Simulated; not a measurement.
# BiSe2: a trial structure relaxed, part 3 of 3

Where does BiSe2 go from the start given, anatase type (I4_1/amd, No. 141)?

DFT PBE, scalar-relativistic, plane waves, PAW. The steps go on from the part before.

## (4) Relaxing cell and atoms

input.yaml reads:

```yaml
crystal:
  lattice:
    - [-2.8353894951, 2.8353894951, 6.8552502905]
    - [2.8353894951, -2.8353894951, 6.8552502905]
    - [2.8353894951, 2.8353894951, -6.8552502905]
  atoms:
    - { symbol: Bi, position: [0.0, 0.0, 0.0] }
    - { symbol: Bi, position: [0.75, 0.25, 0.5] }
    - { symbol: Se, position: [0.2098126867, 0.2098126867, 0.0] }
    - { symbol: Se, position: [0.9598126867, 0.4598126867, 0.5] }
    - { symbol: Se, position: [0.5401873133, 0.0401873133, 0.5] }
    - { symbol: Se, position: [0.7901873133, 0.7901873133, 0.0] }
basis:
  ecutwfc: 420
kpoints:
  mp_grid: { grid: [10, 10, 10] }
hamiltonian:
  xc: pbe
scf:
  occupations: { method: gaussian, width: 0.1 }
output:
  forces: true
  stress: true
  eigenvalues: true
relax:
  adjacent_minimum: "off"
  f_tol: 0.01
  max_steps: 80
  cell: { stress_tol: 0.05 }
```

The run is started by

```sh
dft run input.yaml --threads 1 --pin off --max-ram 2560MiB --backend cpu --events-out ev --progress --plain --runs-dir out
```

Log:

```text
Warning: RAYON_NUM_THREADS=1 ignored (pool sized by the plan → 1); use --threads N
Engine: dft, x86_64-unknown-linux-gnu
Pseudopotentials: kind: paw
Pseudopotential: Bi, paw, valence charge 15, recommended cutoff 420 eV (normal), Bi.paw
Pseudopotential: Se, paw, valence charge 16, recommended cutoff 420 eV (normal), Se.paw
Functional definition: PBE
  parameter kappa = 0.804
  parameter beta = 0.06672455060314922
  exchange = pbe_x(kappa = kappa, mu = beta*pi^2/3)
  correlation = pbe_c(beta = beta)
Crystal: 6 atoms, lattice volume = 220.449 Å³
Basis set: ecut = 420 eV, 4311 PW (Γ), exchange–correlation on 108×108×108 points (8 copies of the dense FFT grid, shifted against one another)
Bands: 57, of which v1, the nominal top of the filled ones, is band 47 counted from 1 (46 counted from 0)
Symmetry: 16 space group operations
Space group: I41/amd (ITA 141), of the structure as read, at distance tolerance 6.0e-5 Å
k-points: 102 of 1000
Non-local potential: Bi, projectors of the file, l = 0: 2, l = 1: 2, l = 2: 2, l = 3: 2
Non-local potential: Se, projectors of the file, l = 0: 2, l = 1: 2, l = 2: 3, l = 3: 1
PAW form: soft (Blöchl's): semilocal exchange-correlation on the pseudo side does not see the compensation charge
PAW one-centre angular grid: Bi, 590 points (default); XC on 64 Gauss nodes
PAW one-centre angular grid: Se, 590 points (default); XC on 64 Gauss nodes
Initial density: superposition of atomic densities (neutral atoms: chi_scale 0, normalization atom), corrected by the library's trained network
Initial wavefunctions: pseudopotential atomic-orbital guess
Functional: x = pbe(κ = 0.804, μ = 0.2195149727645171), c = pbe(β = 0.06672455060314922)
SCF iter   1: F=—  HF=-46669.059180 eV  |F-HF|=—  |Δ(HF+E_count)|=         —  Δρ=4.82e-3  dr2=4.71e-2  ethr=1.77e-3  ⟨swp⟩=6.3  Hψ=22350  notcnv=0  defer=70
preconditioner: auto → LDOS  [metal: Δε(μ)=0.006 eV  Ē_g=9.300 eV  σ=0.100 eV  W_gap=0.03  n_scr=36 (ndim 8)  ℏωp=14.6 eV  f_vac=0.232  D(μ)=8.07/eV (n_scr^D=76)  β→1.0]
SCF iter   2: F=—  HF=-46669.048540 eV  |F-HF|=—  |Δ(HF+E_count)|=   1.06e-2  Δρ=2.92e-3  dr2=1.45e-2  ethr=5.01e-5  ⟨swp⟩=2.0  Hψ=8908  notcnv=0  defer=283
SCF iter   3: F=—  HF=-46669.045475 eV  |F-HF|=—  |Δ(HF+E_count)|=   3.06e-3  Δρ=2.35e-4  dr2=1.63e-4  ethr=1.54e-5  ⟨swp⟩=2.0  Hψ=7254  notcnv=0  defer=283
SCF iter   4: F=—  HF=-46669.045568 eV  |F-HF|=—  |Δ(HF+E_count)|=   9.30e-5  Δρ=1.01e-4  dr2=2.96e-5  ethr=1.74e-7  ⟨swp⟩=2.0  Hψ=7316  notcnv=0  defer=283
SCF iter   5: F=—  HF=-46669.045682 eV  |F-HF|=—  |Δ(HF+E_count)|=   1.13e-4  Δρ=2.32e-5  dr2=1.47e-6  ethr=3.15e-8  ⟨swp⟩=2.0  Hψ=7222  notcnv=0  defer=283
SCF iter   6: F=—  HF=-46669.045682 eV  |F-HF|=—  |Δ(HF+E_count)|=   4.60e-7  Δρ=6.19e-6  dr2=1.04e-7  ethr=1.56e-9  ⟨swp⟩=2.0  Hψ=7287  notcnv=0  defer=283
SCF iter   7: F=-46669.045682 eV  HF=-46669.045682 eV  |F-HF|=2.04e-10  |Δ(HF+E_count)|=   7.57e-8  Δρ=1.70e-6  dr2=6.60e-9  ethr=1.06e-10  ⟨swp⟩=10.8  Hψ=27666  notcnv=0
SCF 1 converged in 7 iterations: F = -46669.045682 eV  dr2 = 6.60e-9
relax step   1: F+E_penalty+E_count = -46669.04568235 eV  Δ(F+E_penalty+E_count) = +0.000e0 eV  max|allowed force component| = 2.373e-2 eV/Å  Δτ_max = 0.0000 Å  P = -0.109 GPa  Ω = 220.449 Å³  (7 SCF iters, dr2 threshold 1.00e-7 eV, accepted)
[... from here on, the SCF cycles and remarks between the steps are left out ...]
relax step   2: F+E_penalty+E_count = -46669.04808946 eV  Δ(F+E_penalty+E_count) = -2.407e-3 eV  max|allowed force component| = 1.269e-2 eV/Å  Δτ_max = 0.0169 Å  P = +0.036 GPa  Ω = 220.136 Å³  energy of the carried Pulay correction = +3.160e-5 eV  (5 SCF iters, dr2 threshold 6.58e-8 eV, accepted)
relax step   3: F+E_penalty+E_count = -46669.05644446 eV  Δ(F+E_penalty+E_count) = -8.355e-3 eV  max|allowed force component| = 5.250e-2 eV/Å  Δτ_max = 0.0960 Å  P = +0.281 GPa  Ω = 221.560 Å³  energy of the carried Pulay correction = -1.116e-4 eV  (6 SCF iters, dr2 threshold 6.37e-8 eV, accepted)
relax step   4: F+E_penalty+E_count = -46669.06097393 eV  Δ(F+E_penalty+E_count) = -4.529e-3 eV  max|allowed force component| = 1.517e-1 eV/Å  Δτ_max = 0.0932 Å  P = +0.303 GPa  Ω = 223.837 Å³  energy of the carried Pulay correction = -3.388e-4 eV  (6 SCF iters, dr2 threshold 6.00e-7 eV, accepted)
relax step   5: F+E_penalty+E_count = -46669.07442141 eV  Δ(F+E_penalty+E_count) = -1.345e-2 eV  max|allowed force component| = 1.110e-1 eV/Å  Δτ_max = 0.0377 Å  P = +0.143 GPa  Ω = 225.373 Å³  energy of the carried Pulay correction = -4.907e-4 eV  (5 SCF iters, dr2 threshold 6.00e-7 eV, accepted)
relax step   6: F+E_penalty+E_count = -46669.08744382 eV  Δ(F+E_penalty+E_count) = -1.302e-2 eV  max|allowed force component| = 1.197e-2 eV/Å  Δτ_max = 0.0541 Å  P = -0.046 GPa  Ω = 226.902 Å³  energy of the carried Pulay correction = -6.409e-4 eV  (5 SCF iters, dr2 threshold 6.00e-7 eV, accepted)
relax step   7: F+E_penalty+E_count = -46669.08661213 eV  Δ(F+E_penalty+E_count) = +8.317e-4 eV  max|allowed force component| = 4.517e-2 eV/Å  Δτ_max = 0.0212 Å  P = -0.042 GPa  Ω = 226.409 Å³  energy of the carried Pulay correction = -5.926e-4 eV  (7 SCF iters, dr2 threshold 1.19e-8 eV, rejected (line search))
relax step   8: F+E_penalty+E_count = -46669.08760509 eV  Δ(F+E_penalty+E_count) = -1.613e-4 eV  max|allowed force component| = 5.672e-4 eV/Å  Δτ_max = 0.0020 Å  P = +0.008 GPa  Ω = 226.482 Å³  energy of the carried Pulay correction = -5.997e-4 eV  (8 SCF iters, accepted)
relax step   9: F+E_penalty+E_count = -46669.08998007 eV  Δ(F+E_penalty+E_count) = -2.375e-3 eV  max|allowed force component| = 2.068e-4 eV/Å  Δτ_max = 0.0000 Å  P = +0.033 GPa  Ω = 226.482 Å³  stress off target by 8.22e-2 GPa  SCF on the basis re-selected at this cell (its energy is not comparable with the rows above)  (7 SCF iters)
relax step  10: F+E_penalty+E_count = -46669.09038331 eV  Δ(F+E_penalty+E_count) = -4.032e-4 eV  max|allowed force component| = 3.972e-3 eV/Å  Δτ_max = 0.0077 Å  P = -0.001 GPa  Ω = 226.789 Å³  energy of the carried Pulay correction = -3.106e-5 eV  (5 SCF iters, dr2 threshold 1.69e-8 eV, accepted)
relax step  11: F+E_penalty+E_count = -46669.09147468 eV  Δ(F+E_penalty+E_count) = -1.091e-3 eV  max|allowed force component| = 6.622e-3 eV/Å  Δτ_max = 0.0250 Å  P = -0.017 GPa  Ω = 227.158 Å³  energy of the carried Pulay correction = -6.940e-5 eV  (8 SCF iters, accepted)
relax step  12: F+E_penalty+E_count = -46669.09723931 eV  Δ(F+E_penalty+E_count) = -5.765e-3 eV  max|allowed force component| = 2.900e-2 eV/Å  Δτ_max = 0.0360 Å  P = -0.037 GPa  Ω = 227.479 Å³  energy of the carried Pulay correction = -1.039e-4 eV  (9 SCF iters, accepted)
relax step  13: F+E_penalty+E_count = -46669.14326363 eV  Δ(F+E_penalty+E_count) = -4.602e-2 eV  max|allowed force component| = 1.377e-2 eV/Å  Δτ_max = 0.0803 Å  P = -0.037 GPa  Ω = 227.466 Å³  energy of the carried Pulay correction = -1.090e-4 eV  (6 SCF iters, dr2 threshold 5.26e-8 eV, accepted)
relax step  14: F+E_penalty+E_count = -46669.13084312 eV  Δ(F+E_penalty+E_count) = +1.242e-2 eV  max|allowed force component| = 2.842e-1 eV/Å  Δτ_max = 0.0791 Å  P = +0.033 GPa  Ω = 226.275 Å³  energy of the carried Pulay correction = +1.992e-6 eV  (6 SCF iters, dr2 threshold 4.86e-7 eV, rejected (line search))
relax step  15: F+E_penalty+E_count = -46669.15919643 eV  Δ(F+E_penalty+E_count) = -1.593e-2 eV  max|allowed force component| = 2.907e-2 eV/Å  Δτ_max = 0.0176 Å  P = -0.117 GPa  Ω = 227.052 Å³  energy of the carried Pulay correction = -7.150e-5 eV  (8 SCF iters, accepted)
relax step  16: F+E_penalty+E_count = -46669.16278001 eV  Δ(F+E_penalty+E_count) = -3.584e-3 eV  max|allowed force component| = 5.224e-3 eV/Å  Δτ_max = 0.0124 Å  P = -0.002 GPa  Ω = 225.985 Å³  energy of the carried Pulay correction = +3.238e-5 eV  (5 SCF iters, dr2 threshold 9.03e-8 eV, accepted)
relax step  17: F+E_penalty+E_count = -46669.16302951 eV  Δ(F+E_penalty+E_count) = -2.495e-4 eV  max|allowed force component| = 6.660e-3 eV/Å  Δτ_max = 0.0022 Å  P = +0.006 GPa  Ω = 225.773 Å³  energy of the carried Pulay correction = +5.287e-5 eV  (5 SCF iters, dr2 threshold 1.01e-8 eV, accepted)
relax step  18: F+E_penalty+E_count = -46669.16370446 eV  Δ(F+E_penalty+E_count) = -6.750e-4 eV  max|allowed force component| = 6.963e-3 eV/Å  Δτ_max = 0.0000 Å  P = +0.016 GPa  Ω = 225.773 Å³  stress off target by 6.18e-2 GPa  SCF on the basis re-selected at this cell (its energy is not comparable with the rows above)  (7 SCF iters)
relax step  19: F+E_penalty+E_count = -46669.16380023 eV  Δ(F+E_penalty+E_count) = -9.577e-5 eV  max|allowed force component| = 1.511e-3 eV/Å  Δτ_max = 0.0002 Å  P = -0.012 GPa  Ω = 225.840 Å³  energy of the carried Pulay correction = -6.488e-6 eV  (4 SCF iters, dr2 threshold 9.56e-9 eV, accepted)
relax step  20: F+E_penalty+E_count = -46669.16380739 eV  Δ(F+E_penalty+E_count) = -7.161e-6 eV  max|allowed force component| = 1.510e-3 eV/Å  Δτ_max = 0.0000 Å  P = -0.012 GPa  Ω = 225.840 Å³  stress off target by 1.76e-2 GPa  SCF on the basis re-selected at this cell (its energy is not comparable with the rows above)  (5 SCF iters)
basis re-selected at this cell: Δ(F+E_penalty+E_count) = -7.161e-6 eV, ΔP = -0.000 GPa vs the last step (what re-selecting the basis moved, of the pressure what is left beyond the Pulay correction that the steps carried, after the strain that the cell walked since its last selection, with what the two solves' SCF thresholds leave and, on support functions, any second-order correction that the steps lacked; it is no measure of the basis error at this ecutwfc). This SCF's stress stands 1.76e-2 GPa from its target on what of the cell is left free (relax.cell.stress_tol is 5.00e-2 GPa) and its largest allowed force component is 1.51e-3 eV/Å (relax.f_tol is 1.00e-2 eV/Å): within both
SCF converged after 5 iterations
Free energy (F): -46669.163807 eV
Harris-Foulkes:  -46669.163807 eV  (|F-HF|=5.82e-11)
Internal energy: -46669.148057 eV  (E = F + TS)
E sigma→0 (E₀):  -46669.155932 eV
Entropy (-TS):   -0.015750 eV (-2.625 meV/atom)
Fermi energy:    4.790604 eV
--- Per-component energies (eV) ---
  E_band       = -2076.782660
  E_kinetic    = 1071.071789
  E_local      = -15894.234697  (includes V_loc(G=0)·N_el)
  E_nonlocal   = -1257.952896
  E_hartree    = 7190.225828
  E_xc         = -716.648263
  E_vxc        = -676.942538  (∫ρ·V_xc dr)
  E_paw        = -28972.512832  (= ΣΔE_a)
  E_vpaw       = 300.826578  (= ΣTr[D̂ρ^β])
  E_aug_tail   = -0.003196  (compensation charges beyond the density's cutoff)
  E_ewald      = -8089.093790
  E_smearing   = -0.015750  (= −TS)
  E_closure    = 0.000000  (closes the sum)
  Σ components = -46669.163807   (vs F -46669.163807, Δ=0.00e0)
--- Forces (eV/Å), atoms counted from 1 ---
  atom   1  Bi    -0.00000000    -0.00000000     0.00000000
  atom   2  Bi    -0.00000000    -0.00000000     0.00000000
  atom   3  Se     0.00000000     0.00000000     0.00150977
  atom   4  Se     0.00000000     0.00000000     0.00150977
  atom   5  Se     0.00000000    -0.00000000    -0.00150977
  atom   6  Se    -0.00000000     0.00000000    -0.00150977
  max |Σ_I F_I| component: 7.81e-18 eV/Å
--- Stress (GPa, compression-positive) ---
       -0.017646       0.000000       0.000000
        0.000000      -0.017646      -0.000000
       -0.000000      -0.000000       0.000131
  P = ⅓ Tr σ = -0.0117 GPa (-0.117 kbar)
--- Band table (eV; the first three rows and the last of 102) ---
  k-point 0: bands = ["-42.4120", "-42.4120", "-42.4113", "-42.4113", "-42.4082", "-42.4082", "-42.4026", "-42.4026", "-42.2512", "-42.2511", "-42.2497", "-42.2497", "-42.1894", "-42.1894", "-42.1888", "-42.1888", "-42.1559", "-42.1559", "-42.1539", "-42.1539", "-18.2445", "-18.2435", "-18.2376", "-18.2376", "-18.2353", "-18.2353", "-18.2178", "-18.2172", "-18.1803", "-18.1801", "-9.1145", "-7.9326", "-7.5146", "-6.3901", "-4.8317", "-3.5808", "0.3364", "0.3364", "1.7842", "1.7842", "2.0499", "2.0703", "2.6440", "3.7833", "3.7833", "4.5832", "4.5832", "5.3370", "6.8879", "7.2389", "7.2389", "7.7624", "9.0858", "9.7358", "9.7358", "10.1644", "11.3331"]
[... 3 lines left out ...]
--- Relaxed structure (17 steps of the walk, 15 accepted, 3 SCFs on fresh bases) ---
  F+E_penalty+E_count = -46669.16380739 eV   max|allowed force component| = 1.510e-3 eV/Å   (the final SCF, on the basis selected at the relaxed cell)
  cell:  # Å, volume = 225.8399 Å³
    - [-2.5479583044435348, 2.5479583044435348, 8.696732192049478]
    - [2.5479583044435348, -2.5479583044435348, 8.696732192049478]
    - [2.5479583044435348, 2.5479583044435348, -8.696732192049478]
  atoms:
    - { symbol: Bi, position: [-5.904508134767641e-19, -5.904508134767644e-19, 2.739983534643291e-34] }
    - { symbol: Bi, position: [0.75, 0.24999999999999997, 0.49999999999999994] }
    - { symbol: Se, position: [0.17499929958092528, 0.17499929958092528, -4.367238184598159e-34] }
    - { symbol: Se, position: [0.9249992995809253, 0.42499929958092547, 0.5] }
    - { symbol: Se, position: [0.5750007004190747, 0.07500070041907472, 0.5] }
    - { symbol: Se, position: [0.8250007004190748, 0.8250007004190748, 3.396990448785014e-34] }
```

It took 17 min on 1 thread of Intel Xeon 6975P-C (Granite Rapids), shared host; peak memory 1.3 GiB.

The steps of the relaxation:

```csv
step,energy from step 1 (eV/cell),largest force component (eV/Å),pressure (GPa),volume (Å³)
1,0.0000,0.0237,-0.11,220.45
2,-0.0024,0.0127,0.04,220.14
3,-0.0108,0.0525,0.28,221.56
4,-0.0153,0.1517,0.30,223.84
5,-0.0287,0.1110,0.14,225.37
6,-0.0418,0.0120,-0.05,226.90
7,-0.0409,0.0452,-0.04,226.41
8,-0.0419,0.0006,0.01,226.48
9,-0.0443,0.0002,0.03,226.48
10,-0.0447,0.0040,0.00,226.79
11,-0.0458,0.0066,-0.02,227.16
12,-0.0516,0.0290,-0.04,227.48
13,-0.0976,0.0138,-0.04,227.47
14,-0.0852,0.2842,0.03,226.27
15,-0.1135,0.0291,-0.12,227.05
16,-0.1171,0.0052,0.00,225.99
17,-0.1173,0.0067,0.01,225.77
18,-0.1180,0.0070,0.02,225.77
19,-0.1181,0.0015,-0.01,225.84
20,-0.1181,0.0015,-0.01,225.84
```

Step 1 is the start. Steps 9, 18, 20 each repeat the geometry before them on a plane-wave basis chosen anew, so the energy can jump there without any move. Steps 7, 14 were tried and not accepted.

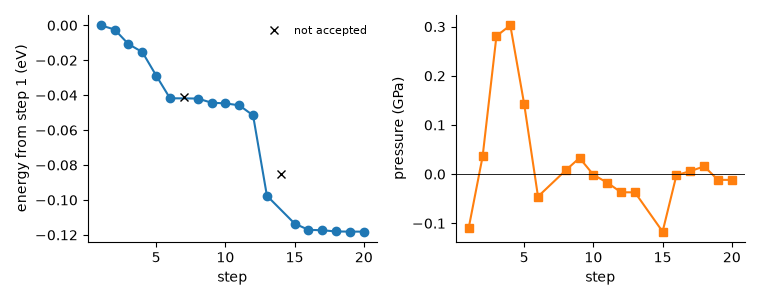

Energy and pressure along the relaxation.

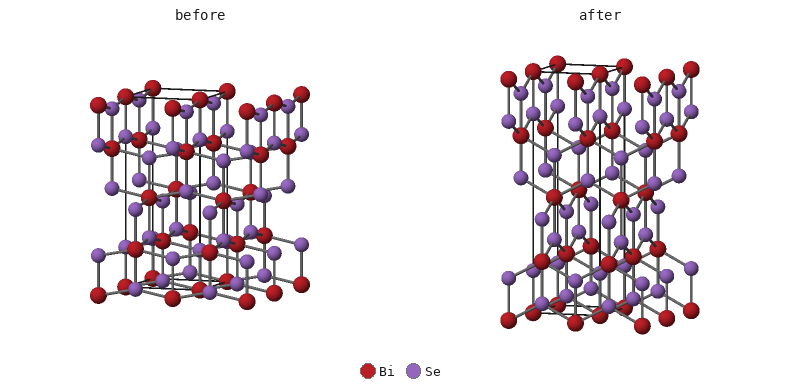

Before and after, at one scale.

Lengths and angles in the start's conventional setting:

|  | before | after | change |
| --- | --- | --- | --- |
| a (Å) | 5.671 | 5.096 | -10.1 % |
| b (Å) | 5.671 | 5.096 | -10.1 % |
| c (Å) | 13.711 | 17.393 | +26.9 % |
| volume (Å³/atom) | 36.74 | 37.64 | +2.4 % |
| shortest distance (Å) | 2.877 | 2.862 | -0.5 % |
| space group (0.01 Å) | I4_1/amd | I4_1/amd | same |

The run keeps the 16 symmetry operations of the start, so it could not have lowered the symmetry.

## (5) Results

What follows sums up all 3 parts. Changes of volume or cell count from the first structure of part 1.

Formation energies count from the elements, computed with the same settings in runs not shown here.

| quantity | value |
| --- | --- |
| cell (conventional) | a = 5.096 Å, b = 5.096 Å, c = 17.393 Å, α = 90.00°, β = 90.00°, γ = 90.00° |
| space group | I4_1/amd (No. 141) |
| volume | 37.64 Å³/atom |
| gap on the mesh | none (metal) |
| formation energy from the elements | +0.043 eV/atom |

The space group stayed I4_1/amd, and from the first guess the volume went from 29.68 to 37.64 Å³/atom. The formation energy of +0.04 eV/atom is positive, so the elements lie lower than this structure; another structure of the compound can lie lower. The runs treat Bi without spin-orbit coupling.
